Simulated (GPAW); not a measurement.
# Near-edge structure at the N K edge of wurtzite (AlN)₁₋ₓ(ScN)ₓ at x = 0.5, part 2 of 3

What does the N K edge look like in wurtzite (AlN)₁₋ₓ(ScN)ₓ at x = 0.5?

GPAW 26.7.0; X-ray absorption from dipole matrix elements to empty bands, plane-wave PAW PBE.

So far. Step 3 (Ground state of the crystal): The mesh shows a gap of 3.29 eV. The excited electron is kept all the same, so that all members of the series, with or without a gap, are treated alike.

## (5) Spectrum with XCH, N atom 2

The holes are 5.3 Å apart. In GPAW the data set carries the hole's charge, so charge=0 means a charged cell and charge=-1 a neutral one. The excited electron is kept in the cell, where it fills the lowest empty states and screens the hole. After the field has converged, empty bands are computed with the density fixed and the dipole matrix elements are summed.

The absorber has 1 Al at 1.91 Å, 1 Al at 1.92 Å, 1 Sc at 2.08 Å and 1 Sc at 2.09 Å (distorted tetrahedral).

xas.py reads:

```python
import numpy as np
from ase import Atoms
from ase.parallel import parprint, paropen
from gpaw import GPAW, PW, FermiDirac, Mixer, MixerDif, setup_paths
from gpaw.test import gen
setup_paths.insert(0, '.')
gen('N', name='fch1s', xcname='PBE', corehole=(1, 0, 1), write_xml=True)
from gpaw.mpi import world
world.barrier()

atoms = Atoms('ScNAlNAlNScNAlNAlNScNScN',
    cell=[[6.602, 0, 0],
     [0, 5.7175, 0],
     [0, 0, 5.281]],
    scaled_positions=[[0.0093019, 0.0099646, 0.0028129],
     [0.0158124, 0.3547569, 0.1357525],
     [0.0054882, 0.3375787, 0.4990546],
     [0.003861, 0.0181311, 0.6012335],
     [0.2562156, 0.491856, 0.0017088],
     [0.2685005, 0.8153028, 0.0992098],
     [0.2560735, 0.8256659, 0.5038542],
     [0.2521039, 0.4767903, 0.6344016],
     [0.4948135, 0.0031904, 0.9982033],
     [0.4810835, 0.3149619, 0.1344991],
     [0.4938173, 0.3257794, 0.5018328],
     [0.4972429, 0.0188128, 0.6366815],
     [0.742877, 0.4946581, 0.0079445],
     [0.7376875, 0.8489715, 0.1006387],
     [0.745846, 0.8397317, 0.5030619],
     [0.7476151, 0.4801072, 0.5993334]],
    pbc=True)
atoms.calc = calc = GPAW(legacy_gpaw=True, mode=PW(500, force_complex_dtype=True), xc='PBE', setups={1: 'fch1s'},
    kpts={'size': (3, 3, 3), 'gamma': True}, occupations=FermiDirac(0.04),
    charge=-1, mixer=Mixer(0.1, 5, 50), maxiter=150,
    convergence={'density': 0.0001, 'eigenstates': 1e-6}, txt='scf.txt')
energy = atoms.get_potential_energy() + calc.get_reference_energy()
ef = calc.get_fermi_level()
out = dict(energy=energy, fermi=ef, forces=atoms.get_forces().tolist())
parprint(f'all-electron energy {energy:.4f} eV, Fermi level {ef:.4f} eV')
ev = np.array([[calc.get_eigenvalues(k, s) for k in range(len(calc.get_ibz_k_points()))] for s in range(calc.get_number_of_spins())])
out['homo'], out['lumo'], out['counts'] = ev[ev < ef].max(), ev[ev > ef].min(), sorted(set((ev < ef).sum((0, 2)).tolist()))
out['filled'] = (ev[:, 0] < ef).sum(1).tolist()

from ase.units import Ha
from gpaw.xas import dipole_matrix_elements
nb = int(calc.get_number_of_electrons() / 2) + 124
top, nb = nb, nb + 8 + nb // 12
nscf = calc.fixed_density(kpts={'size': (4, 4, 4), 'gamma': True}, nbands=nb,
    convergence={'bands': top, 'eigenstates': 5e-3}, maxiter=60, txt='nscf.txt')
cell = atoms.cell.array
ops = [cell.T @ U.T @ np.linalg.inv(cell.T) for U in nscf.wfs.kd.symmetry.op_scc]
filled = [48]  # bands filled in the ground state, by spin
E = np.arange(-6, 30, 0.1)
fwhm = np.interp(E, [4, 25], [0.9, 3.5])
Y, X, zero, highest = 0, 0, 1e9, 1e9
for spin in range(nscf.get_number_of_spins()):
    wfs = nscf.wfs
    mine = wfs.bd.get_slice()  # this rank's bands
    A = dipole_matrix_elements(wfs.setups[1])
    eps = np.zeros((wfs.kd.nibzkpts, nb))
    d = np.zeros((3, A.shape[1], wfs.kd.nibzkpts, nb), complex)
    for kpt in wfs.kpt_u:
        if kpt.s == spin and 1 in kpt.P_ani:
            eps[kpt.k, mine] = kpt.eps_n * Ha
            d[:, :, kpt.k, mine] = (kpt.weight * wfs.nspins / 2) ** 0.5 * np.inner(A, kpt.P_ani[1])
    world.sum(eps)
    world.sum(d)
    T = np.einsum('amkn,bmkn->abkn', d, d.conj()).real
    T = sum(np.einsum('ai,ijkn,bj->abkn', R, T, R) for R in ops) / len(ops)
    empty = np.ones_like(eps, bool) & (np.arange(nb) >= filled[spin])
    zero, highest = min(zero, eps[empty].min()), min(highest, eps[:, top - 1].min())
    lines = [(eps, T, empty)] if spin == 0 else lines + [(eps, T, empty)]
for eps, T, empty in lines:
    f = np.einsum('aakn->akn', T).reshape(3, -1)
    x = eps.ravel() - zero
    w = np.interp(x, E, fwhm) / 2.35482
    g = np.exp(-0.5 * ((E[:, None] - x) / w) ** 2) / (w * (2 * np.pi) ** 0.5)
    Y = Y + (f * empty.ravel()) @ g.T
    X = X + (f * ~empty.ravel()) @ g.T
out.update(E=E.round(2).tolist(), xas=Y.tolist(), xes=X.tolist(), zero=zero, valid=highest - zero, nk=len(eps), nb=nb)
for i in range(0, len(E), 10):
    parprint(f'{E[i]:7.2f}', *(f'{v:10.3e}' for v in Y[:, i]))
import json
with paropen('out.json', 'w') as f:
    json.dump(out, f)
```

Started as:

```bash
> OMP_NUM_THREADS=1 mpirun -n 4 gpaw python xas.py
```

Numbers of over 12 decimals in the logs are rounded to 6 here.

The log of the run:

```text
Input parameters:
  charge: -1
  convergence: {density: 0.0001,
                eigenstates: 1e-06}
  kpts: {gamma: True,
         size: (3, 3, 3)}
  maxiter: 150
  mixer: {backend: pulay,
          beta: 0.1,
          method: separate,
          nmaxold: 5,
          weight: 50}
  mode: {ecut: 500.0,
         force_complex_dtype: True,
         name: pw}
  occupations: {fixmagmom: False,
                name: fermi-dirac,
                width: 0.04}
  setups: {1: fch1s}
  xc: PBE

Initialize ...

[... PAW data sets ...]

Reference energy: -121002.738956  # eV

Spin-paired calculation

[... convergence settings ...]
Symmetries present (total): 1
  [... symmetry matrices ...]

27 k-points: 3 x 3 x 3 Monkhorst-Pack grid
14 k-points in the irreducible part of the Brillouin zone
       k-points in crystal coordinates                weights
   0:     0.00000000    0.00000000    0.00000000          1/27
   1:     0.00000000    0.00000000    0.33333333          2/27
   2:     0.00000000    0.33333333   -0.33333333          2/27
   3:     0.00000000    0.33333333    0.00000000          2/27
   4:     0.00000000    0.33333333    0.33333333          2/27
   5:     0.33333333   -0.33333333   -0.33333333          2/27
   6:     0.33333333   -0.33333333    0.00000000          2/27
   7:     0.33333333   -0.33333333    0.33333333          2/27
   8:     0.33333333    0.00000000   -0.33333333          2/27
   9:     0.33333333    0.00000000    0.00000000          2/27
          ...
  13:     0.33333333    0.33333333    0.33333333          2/27

Wave functions: Plane wave expansion
  Cutoff energy: 500.000 eV
  Number of coefficients (min, max): 5039, 5088
  Pulay-stress correction: 0.000000 eV/Ang^3 (de/decut=0.000000)
  Using FFTW library
  Wavefunction extrapolation:
    Improved wavefunction reuse through dual PAW basis

Occupation numbers: Fermi-Dirac:
  width: 0.0400  # eV

Eigensolver
   Davidson(niter=2)

Densities:
  Coarse grid: 35*30*28 grid
  Fine grid: 70*60*56 grid
  Total Charge: 0.000000

Density mixing:
  Method: separate
  Backend: pulay
  Linear mixing parameter: 0.1
  old densities: 5
  Width of damping distribution: 1.1
  Damping of long wavelength oscillations: 50

[... Hamiltonian set-up ...]
Number of atoms: 16
Number of atomic orbitals: 100
Number of bands in calculation: 63
Number of valence electrons: 97
Bands to converge: occupied

... initialized

Initializing position-dependent things.

Density initialized from atomic densities
Creating initial wave functions:
  63 bands from LCAO basis set

Positions:
   0 Sc     0.061411    0.056973    0.014855    ( 0.0000,  0.0000,  0.0000)
   1 N      0.104393    2.028323    0.716909    ( 0.0000,  0.0000,  0.0000)
   2 Al     0.036233    1.930106    2.635507    ( 0.0000,  0.0000,  0.0000)
   3 N      0.025490    0.103665    3.175114    ( 0.0000,  0.0000,  0.0000)
   4 Al     1.691535    2.812187    0.009024    ( 0.0000,  0.0000,  0.0000)
   5 N      1.772640    4.661494    0.523927    ( 0.0000,  0.0000,  0.0000)
   6 Sc     1.690597    4.720745    2.660854    ( 0.0000,  0.0000,  0.0000)
[...]
13 N      4.870213    4.853995    0.531473    ( 0.0000,  0.0000,  0.0000)
  14 Sc     4.924075    4.801166    2.656670    ( 0.0000,  0.0000,  0.0000)
  15 N      4.935755    2.745013    3.165080    ( 0.0000,  0.0000,  0.0000)

Unit cell:
           periodic     x           y           z      points  spacing
  1. axis:    yes    6.602000    0.000000    0.000000    35     0.1886
  2. axis:    yes    0.000000    5.717500    0.000000    30     0.1906
  3. axis:    yes    0.000000    0.000000    5.281000    28     0.1886

  Lengths:   6.602000   5.717500   5.281000
  Angles:   90.000000  90.000000  90.000000

Effective grid spacing dv^(1/3) = 0.1893

iter:   1  -154.381905
iter:   2  -144.357626   +0.03  -0.76
iter:   3  -133.122189   +0.49  -0.85
iter:   4  -134.218420   -0.10  -1.24
iter:   5  -135.170713   -0.72  -1.29
iter:   6  -134.413902   -0.54  -1.40
iter:   7  -134.495529   -1.04  -1.97
iter:   8  -134.467925   -1.55  -2.03
iter:   9  -134.480646c  -1.97  -2.24
iter:  10  -134.472549c  -2.43  -2.31
iter:  11  -134.470402c  -2.90  -2.37
iter:  12  -134.457790c  -2.25  -2.40
iter:  13  -134.459113c  -2.86  -2.55
iter:  14  -134.459165c  -3.48  -2.77
iter:  15  -134.458121c  -3.72  -2.86
[...]
iter:  20  -134.457611c  -5.37  -3.64
iter:  21  -134.457624c  -4.85  -3.67
iter:  22  -134.457603c  -5.50  -3.78
iter:  23  -134.457595c  -5.97  -4.04c
iter:  24  -134.457593c  -5.99  -4.32c
iter:  25  -134.457594c  -6.77c -4.78c

Converged after 25 iterations.

Dipole moment: (-11.675885, -7.984977, -7.986694) |e|*Ang

Energy contributions relative to reference atoms: (reference = -121002.738956)

Kinetic:        +85.718397
Potential:      -83.298698
External:        +0.000000
XC:            -136.814403
Entropy (-ST):   -0.031915
Local:           -0.046932
SIC:             +0.000000
--------------------------
Free energy:   -134.473552
Extrapolated:  -134.457594

Showing only first 2 kpts
 Kpt  Band  Eigenvalues  Occupancy
  0    46      5.07723    2.00000
  0    47      5.30287    2.00000
  0    48      8.63007    1.99785
  0    49      8.72712    1.97591

  1    46      5.08586    2.00000
  1    47      5.40843    2.00000
  1    48      8.88797    1.19048
[...]
Fermi level: 8.90340

No gap
No difference between direct/indirect transitions

Forces in eV/Ang:
  0 Sc   -0.34384   -0.78740   -0.25390
  1 N     1.17142    0.57988    0.63432
  2 Al   -0.36542   -0.24158    0.88839
  3 N     0.17690    0.62469   -0.33876
  4 Al    0.75112    0.60412   -0.30476
  5 N    -0.20320   -0.58675   -0.06723
  6 Sc    0.05251    0.25209    0.23667
[...]
13 N     0.09821    0.06177   -0.05000
 14 Sc   -0.06251    0.09970    0.12385
 15 N     0.33547   -0.47757   -0.42906
Scalar-relativistic atomic PBE calculation for N (Nitrogen, Z=7)
Core hole in 1s state (1s occupation: 1.0)
300 radial gridpoints.
|------------------------------------------------|
|------------------------------------------------|
[... the atom generator's iteration count ...]

Energy contributions:
-------------------------
Kinetic:      +38.893141
XC:            -4.740592
Potential:    -73.160590
-------------------------
Total:        -39.008042

state      eigenvalue         ekin         rmax
-----------------------------------------------
1s^1.0 :   -16.784323    23.680985        0.144
2s^2.0 :    -1.344151     3.188451        0.910
2p^3.0 :    -0.921356     2.945085        0.787
-----------------------------------------------
(units: Bohr and Hartree)

Generating PAW setup
Kinetic energy of the core from tauc = 23.696066
Cutoffs:
rc(s)=1.140
rc(p)=1.000
rc(d)=1.090
rc(vbar)=1.120
rc(comp)=1.090
rc(nct)=1.140

Kinetic energy of the core states: 23.680985
Charge: 1.0
Core electrons: 1.0
Valence electrons: 5.0
Pseudo-core charge: 0.003697
Shape function alpha=8.417
Pseudo-electron charge 4.916039
state    eigenvalue         norm
--------------------------------
2s(2) :    -1.344151     1.101188
*s    :    -0.344151
2p(3) :    -0.921356     0.903322
*p    :     0.078644
*d    :     0.000000
--------------------------------

Diagonalizing with gridspacing h=0.050

state   all-electron     PAW
-------------------------------
2s:      -1.344151    -1.345632
2p:      -0.921356    -0.925433
*d:                   -0.065555
*f:                   -0.013847
-------------------------------
all-electron energy -121137.1966 eV, Fermi level 8.9034 eV
[...]
27.00  1.013e-04  9.776e-05  6.571e-05
  28.00  9.609e-05  9.193e-05  6.006e-05
  29.00  8.760e-05  8.159e-05  6.055e-05
```

Wall time 3.3 min (4 MPI ranks of Intel Xeon at 2.70GHz, shared host); peak memory 0.57 GiB.

The N K spectrum, N atom 2, excited-electron core hole (neutral cell) (energy from the bottom of the conduction band, which holds the excited electron; intensity scaled to a mean of 1 over the first 20 eV):

| E (eV) | isotropic | ε ∥ x | ε ∥ y | ε ∥ z |
| --- | --- | --- | --- | --- |
| -2.0 | 0.00 | 0.00 | 0.00 | 0.00 |
| -0.5 | 0.05 | 0.05 | 0.03 | 0.06 |
| 1.0 | 1.32 | 1.03 | 1.30 | 1.64 |
| 2.5 | 1.19 | 1.47 | 1.09 | 1.01 |
| 4.0 | 1.17 | 0.77 | 1.55 | 1.19 |
| 5.5 | 1.78 | 1.72 | 1.61 | 2.01 |
| 7.0 | 1.83 | 2.19 | 1.47 | 1.84 |
| 8.5 | 1.33 | 1.36 | 1.44 | 1.19 |
| 10.0 | 0.94 | 1.04 | 1.05 | 0.74 |
| 11.5 | 0.66 | 0.53 | 0.73 | 0.72 |
| 13.0 | 0.52 | 0.53 | 0.50 | 0.54 |
| 14.5 | 0.48 | 0.45 | 0.45 | 0.53 |
| 16.0 | 0.51 | 0.49 | 0.46 | 0.56 |
| 17.5 | 0.65 | 0.66 | 0.49 | 0.80 |
| 19.0 | 0.88 | 0.91 | 0.63 | 1.10 |
| 20.5 | 1.06 | 1.00 | 0.85 | 1.33 |
| 22.0 | 1.09 | 0.98 | 0.96 | 1.32 |
| 23.5 | 1.00 | 0.95 | 0.92 | 1.12 |
| 25.0 | 0.88 | 0.92 | 0.87 | 0.86 |
| 26.5 | 0.79 | 0.89 | 0.86 | 0.62 |
| 28.0 | 0.72 | 0.83 | 0.80 | 0.52 |

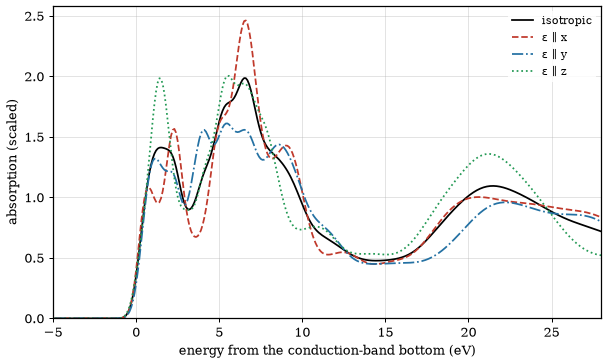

The N K edge, N atom 2, excited-electron core hole (neutral cell): main maxima at 1.5, 6.5 and 21.5 eV.

Main maxima below 24 eV (height): 1.5 eV (1.41), 6.5 eV (1.99) and 21.5 eV (1.10). A K edge sees empty p states; the first features are N p mixed into the empty d states of the Sc neighbours, and the broad ones above probably into the cations' higher empty bands.

The total-energy difference is 405.40 eV. One term is added: -7.82 eV, since the hole is spin-paired here and a spin-polarised one costs that much less in the free atom (computed apart). The photon energy is then 397.58 eV. The functional leaves an error of a few eV in such absolute values.

## (6) Reference energy of the cell

The absorbing element, whose data set is made anew, changes for the next run, so it gets a reference energy of its own.

scf.py reads:

```python
import numpy as np
from ase import Atoms
from ase.parallel import parprint, paropen
from gpaw import GPAW, PW, FermiDirac, Mixer, MixerDif, setup_paths
from gpaw.test import gen
setup_paths.insert(0, '.')
gen('Al', name='nch1s', xcname='PBE', corehole=(1, 0, 0), write_xml=True)
from gpaw.mpi import world
world.barrier()

atoms = Atoms('ScNAlNAlNScNAlNAlNScNScN',
    cell=[[6.602, 0, 0],
     [0, 5.7175, 0],
     [0, 0, 5.281]],
    scaled_positions=[[0.0093019, 0.0099646, 0.0028129],
     [0.0158124, 0.3547569, 0.1357525],
     [0.0054882, 0.3375787, 0.4990546],
     [0.003861, 0.0181311, 0.6012335],
     [0.2562156, 0.491856, 0.0017088],
     [0.2685005, 0.8153028, 0.0992098],
     [0.2560735, 0.8256659, 0.5038542],
     [0.2521039, 0.4767903, 0.6344016],
     [0.4948135, 0.0031904, 0.9982033],
     [0.4810835, 0.3149619, 0.1344991],
     [0.4938173, 0.3257794, 0.5018328],
     [0.4972429, 0.0188128, 0.6366815],
     [0.742877, 0.4946581, 0.0079445],
     [0.7376875, 0.8489715, 0.1006387],
     [0.745846, 0.8397317, 0.5030619],
     [0.7476151, 0.4801072, 0.5993334]],
    pbc=True)
atoms.calc = calc = GPAW(legacy_gpaw=True, mode=PW(500, force_complex_dtype=True), xc='PBE', setups={2: 'nch1s'},
    kpts={'size': (3, 3, 3), 'gamma': True}, occupations=FermiDirac(0.02),
    charge=0, mixer=Mixer(0.1, 5, 50), maxiter=150,
    convergence={'density': 0.0001, 'eigenstates': 1e-6}, txt='scf.txt')
energy = atoms.get_potential_energy() + calc.get_reference_energy()
ef = calc.get_fermi_level()
out = dict(energy=energy, fermi=ef, forces=atoms.get_forces().tolist())
parprint(f'all-electron energy {energy:.4f} eV, Fermi level {ef:.4f} eV')
ev = np.array([[calc.get_eigenvalues(k, s) for k in range(len(calc.get_ibz_k_points()))] for s in range(calc.get_number_of_spins())])
out['homo'], out['lumo'], out['counts'] = ev[ev < ef].max(), ev[ev > ef].min(), sorted(set((ev < ef).sum((0, 2)).tolist()))
out['filled'] = (ev[:, 0] < ef).sum(1).tolist()
import json
with paropen('out.json', 'w') as f:
    json.dump(out, f)
```

Started as:

```bash
> OMP_NUM_THREADS=1 mpirun -n 4 gpaw python scf.py
```

The log of the run:

```text
Input parameters:
  convergence: {density: 0.0001,
                eigenstates: 1e-06}
  kpts: {gamma: True,
         size: (3, 3, 3)}
  maxiter: 150
  mixer: {backend: pulay,
          beta: 0.1,
          method: separate,
          nmaxold: 5,
          weight: 50}
  mode: {ecut: 500.0,
         force_complex_dtype: True,
         name: pw}
  occupations: {fixmagmom: False,
                name: fermi-dirac,
[...]
3s(2) :    -0.284901     1.047805
*s    :     0.715099
3p(1) :    -0.099662     0.998886
*p    :     0.900338
*d    :     0.000000
--------------------------------

Diagonalizing with gridspacing h=0.050

state   all-electron     PAW
-------------------------------
3s:      -0.284901    -0.284982
3p:      -0.099662    -0.099717
*d:                    0.026616
*f:                    0.063447
-------------------------------
all-electron energy -121542.5948 eV, Fermi level 6.1909 eV
[key lines of the parts left out:]
Converged after 26 iterations.
Dipole moment: (-10.775122, -7.886047, -7.862740) |e|*Ang
Free energy:   -119.596967
Fermi level: 6.19087
```

Wall time 66 s (4 MPI ranks); peak memory 0.31 GiB; 4.4 min of CPU time.

Reference energy: -121542.595 eV with the cores included.

(Continued in part 3 of 3.)

[Banner, clock and machine lines of the logs are left out without a mark of their own.]

[Logs are printed without paths, hosts, clocks, repeated set-up lines and the standing remarks that a program may print on its own settings, such as how far it seeks lower states.]

[Hosts, paths, dates, database ids (printed as entryN), source tags and the programs' standing remarks are cut or masked in the printed files.]

[Lists of maxima count a maximum above −3 eV only where it reaches 4 % of the highest in the window and stands out from its surroundings by 2 % of it (1.5 % where it reaches 55 %); shoulders and weaker maxima are passed over, and of the rest the first, up to two pre-edge ones and the few strongest are named.]
